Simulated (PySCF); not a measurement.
## Geometry relaxation, with input and output: BN

- system: BN (boron nitride), multiplicity 3
- method: BP86/def2-SVP, UKS (PySCF 2.14.0)

The geometry comes from this level: PBE0-D4/def2-TZVP symmetrised. Figures and captions count atoms from 1; the log counts them from 0 in places.

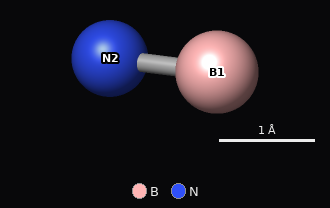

**Figure 1.** The structure as given in the input (ball-and-stick view, seen at a tilt; atoms are numbered from 1 in the order of the input). Bond lengths as drawn: B–N 1.32 Å.

The input (input.py)
```python
import numpy
from pyscf import gto, dft, symm
from pyscf.hessian import thermo
from pyscf.geomopt.geometric_solver import kernel as optimise

molecule = gto.Mole()
molecule.atom = '''
B        0.000000       0.000000      -0.657735
N        0.000000       0.000000       0.657735
'''
molecule.verbose = 3
molecule.max_memory = 1860
molecule.spin = 2
molecule.basis = 'def2-svp'
molecule.build()

mf = dft.UKS(molecule, xc='bp86')
mf.conv_tol = 1e-10
mf.grids.level = 4
converged, mol_eq = optimise(mf, maxsteps=80)
print('converged:', converged)
print(mol_eq.tostring())

mf.reset(mol_eq)
molecule = mol_eq
mf.kernel()
energy = mf.e_tot
print('E = %.10f Eh' % energy)
hess = mf.Hessian().kernel()
modes = thermo.harmonic_analysis(molecule, hess)
print('frequencies (1/cm)', numpy.round(modes['freq_wavenumber'], 1))
symm.geom.TOLERANCE = 1e-3  # for the symmetry number
th = thermo.thermo(mf, modes['freq_au'], 298.15, 101325)
thermo.dump_thermo(molecule, th)
```

Run as:
```bash
OMP_NUM_THREADS=1 python input.py
```

What the program printed
```
#|     Arguments passed to driver run_optimizer():      |#
customengine              <pyscf.geomopt.geometric_solver.PySCFEngine object>
maxiter                   80
----------------------------------------------------------
Custom engine selected.
Bonds will be generated from interatomic distances less than 1.20 times sum of covalent radii
6 internal coordinates being used (instead of 6 Cartesians)
Internal coordinate system (atoms numbered from 1):
Distance 1-2
Translation-X 1-2
Translation-Y 1-2
Translation-Z 1-2
Rotation-A 1-2
Rotation-B 1-2
Rotation-C 1-2
<class 'geometric.internal.Distance'> : 1
<class 'geometric.internal.TranslationX'> : 1
<class 'geometric.internal.TranslationY'> : 1
<class 'geometric.internal.TranslationZ'> : 1
<class 'geometric.internal.RotationA'> : 1
<class 'geometric.internal.RotationB'> : 1
<class 'geometric.internal.RotationC'> : 1
> ===== Optimization Info: ====
> Job type: Energy minimization
> Maximum number of optimization cycles: 80
> Initial / maximum trust radius (Angstrom): 0.100 / 0.300
> Convergence Criteria:
> Will converge when all 5 criteria are reached:
>  |Delta-E| < 1.00e-06
>  RMS-Grad  < 3.00e-04
>  Max-Grad  < 4.50e-04
>  RMS-Disp  < 1.20e-03
>  Max-Disp  < 1.80e-03
> === End Optimization Info ===

Geometry optimization cycle 1
Cartesian coordinates (Angstrom)
 Atom        New coordinates             dX        dY        dZ
   B   0.000000   0.000000  -0.657735    0.000000  0.000000  0.000000
   N   0.000000   0.000000   0.657735    0.000000  0.000000  0.000000

WARN: Mole.unit (angstrom) is changed to Bohr

WARN: HOMO -0.232314458310809 >= LUMO -0.316297464706833

converged SCF energy = -79.3442707615069  <S^2> = 2.0027582  2S+1 = 3.0018382
--------------- UKS_Scanner gradients ---------------
         x                y                z
0 B     0.0000000000     0.0000000000     0.0231571709
1 N     0.0000000000     0.0000000000    -0.0231574356
----------------------------------------------
cycle 1: E = -79.3442707615  dE = -79.3443  norm(grad) = 0.0327494
Step    0 : Gradient = 2.316e-02/2.316e-02 (rms/max) Energy = -79.3442707615
Hessian Eigenvalues: 5.00000e-02 5.00000e-02 5.00000e-02 ... 5.00000e-02 5.00000e-02 6.30737e-01

Geometry optimization cycle 2
Cartesian coordinates (Angstrom)
 Atom        New coordinates             dX        dY        dZ
   B   0.000000  -0.000000  -0.667446    0.000000 -0.000000 -0.009711
   N  -0.000000  -0.000000   0.667452   -0.000000 -0.000000  0.009717
converged SCF energy = -79.3447213140518  <S^2> = 2.0027187  2S+1 = 3.0018119
--------------- UKS_Scanner gradients ---------------
         x                y                z
0 B     0.0000000000    -0.0000000000     0.0017739853
1 N    -0.0000000000    -0.0000000000    -0.0017747910
----------------------------------------------
cycle 2: E = -79.3447213141  dE = -0.000450553  norm(grad) = 0.00250936
Step    1 : Displace = 9.714e-03/9.714e-03 (rms/max) Trust = 1.000e-01 (=) Grad = 1.774e-03/1.775e-03 (rms/max) E (change) = -79.3447213141 (-4.506e-04) Quality = 1.060
Hessian Eigenvalues: 5.00000e-02 5.00000e-02 5.00000e-02 ... 5.00000e-02 5.00000e-02 5.82408e-01

Geometry optimization cycle 3
Cartesian coordinates (Angstrom)
 Atom        New coordinates             dX        dY        dZ
   B  -0.000000   0.000000  -0.668243   -0.000000  0.000000 -0.000797
   N   0.000000  -0.000000   0.668267    0.000000  0.000000  0.000815
converged SCF energy = -79.3447242530411  <S^2> = 2.0027153  2S+1 = 3.0018096
--------------- UKS_Scanner gradients ---------------
         x                y                z
0 B     0.0000000000    -0.0000000000     0.0001125129
1 N    -0.0000000000    -0.0000000000    -0.0001133993
----------------------------------------------
cycle 3: E = -79.344724253  dE = -2.93899e-06  norm(grad) = 0.000159745
Step    2 : Displace = 8.061e-04/8.061e-04 (rms/max) Trust = 1.414e-01 (+) Grad = 1.130e-04/1.134e-04 (rms/max) E (change) = -79.3447242530 (-2.939e-06) Quality = 1.087
Hessian Eigenvalues: 4.99997e-02 5.00000e-02 5.00000e-02 ... 5.00000e-02 5.00000e-02 5.45334e-01

Geometry optimization cycle 4
Cartesian coordinates (Angstrom)
 Atom        New coordinates             dX        dY        dZ
   B  -0.000000   0.000000  -0.668288   -0.000000 -0.000000 -0.000045
   N   0.000000   0.000000   0.668332    0.000000  0.000000  0.000065
converged SCF energy = -79.3447242623004  <S^2> = 2.0027151  2S+1 = 3.0018095
--------------- UKS_Scanner gradients ---------------
         x                y                z
0 B     0.0000000000    -0.0000000000    -0.0000000657
1 N    -0.0000000000     0.0000000000    -0.0000008260
----------------------------------------------
cycle 4: E = -79.3447242623  dE = -9.25925e-09  norm(grad) = 8.28594e-07
```

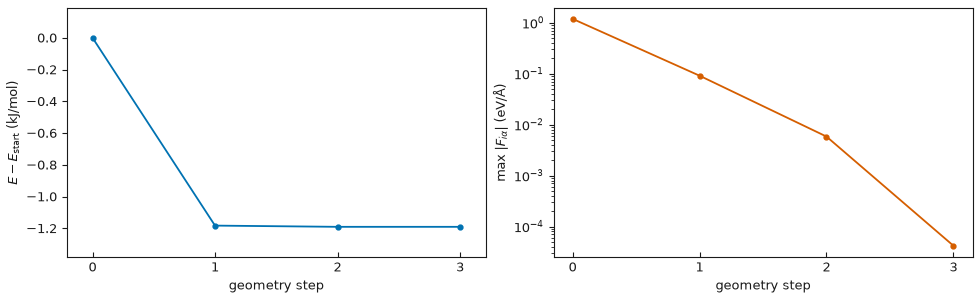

**Figure 2.** Progress of the relaxation, step by step (steps are counted from 0). The largest moves after the best rigid fit, 0.011 Å, are those of B1 and N2. Largest moves by element: B 0.011 Å, N 0.011 Å. Distances before and after: B1–N2 1.315 → 1.337 Å. After 3 geometry steps the energy has fallen by 1.19 kJ/mol. The largest force component goes from 1.2 to under 0.0001 eV/Å. (Atoms are counted from 1 in the order of the input.)

```
Step    3 : Displace = 5.481e-05/5.481e-05 (rms/max) Trust = 2.000e-01 (+) Grad = 5.859e-07/8.260e-07 (rms/max) E (change) = -79.3447242623 (-9.259e-09) Quality = 0.791
Hessian Eigenvalues: 4.99997e-02 5.00000e-02 5.00000e-02 ... 5.00000e-02 5.00000e-02 5.45334e-01
Converged! =D

converged: True
B          -0.00000000        0.00000000       -0.66828810
N           0.00000000        0.00000000        0.66833231

WARN: HOMO -0.231365503067546 >= LUMO -0.310428960537984

converged SCF energy = -79.344724250211  <S^2> = 2.0027149  2S+1 = 3.0018094
E = -79.3447242502 Eh
frequencies (1/cm) [1532.6]
temperature 298.1500 [K]
pressure 101325.00 [Pa]
Rotational constants [GHz] inf 46.36385 46.36385
Symmetry number 1
Zero-point energy (ZPE) 0.00349 [Eh]   9166.822 [J/mol]
                           tot       elec      trans        rot        vib
Entropy [J/mol/K]       207.013      9.134    148.799     49.037      0.043
Cv [J/mol/K]             21.066      0.000     12.472      8.314      0.280
Cp [J/mol/K]             29.380      0.000     20.786      8.314      0.280
Internal energy [J/mol]                      3718.434   2478.956   9178.084
Internal energy [Eh]   -79.33887  -79.34472
Enthalpy [J/mol]                             6197.391   2478.956   9178.084
Enthalpy [Eh]          -79.33792
Gibbs free energy [J/mol]                  -38167.036 -12141.403   9165.300
Gibbs free energy [Eh] -79.36143
```

Trajectory as extended XYZ (Å, eV, eV/Å), 4 frames, from step=0 to step=3
```
2
Properties=species:S:1:pos:R:3:forces:R:3 step=0 energy=-2159.06760
B     0.0000    0.0000   -0.6577    0.0000   0.0000  -1.1908
N     0.0000    0.0000    0.6577    0.0000   0.0000   1.1908
2
Properties=species:S:1:pos:R:3:forces:R:3 step=1 energy=-2159.07986
B     0.0000    0.0000   -0.6674    0.0000   0.0000  -0.0912
N     0.0000    0.0000    0.6675    0.0000   0.0000   0.0913
2
Properties=species:S:1:pos:R:3:forces:R:3 step=2 energy=-2159.07994
B     0.0000    0.0000   -0.6682    0.0000   0.0000  -0.0058
N     0.0000    0.0000    0.6683    0.0000   0.0000   0.0058
2
Properties=species:S:1:pos:R:3:forces:R:3 step=3 energy=-2159.07994
B     0.0000    0.0000   -0.6683    0.0000   0.0000   0.0000
N     0.0000    0.0000    0.6683    0.0000   0.0000   0.0000
```

Results in brief

- outcome: converged
- total energy: −79.344724 hartree
- basis functions: 28
- ⟨S²⟩: 2.003
- zero-point energy: 0.003491 hartree
- dipole moment: 1.62 D
- wavenumbers, lowest and highest: 1533 cm⁻¹
- hardware: 1 thread of Arm Neoverse V1, 24 GiB of memory available, shared host
- wall time: 20 s
- peak memory: 0.52 GiB
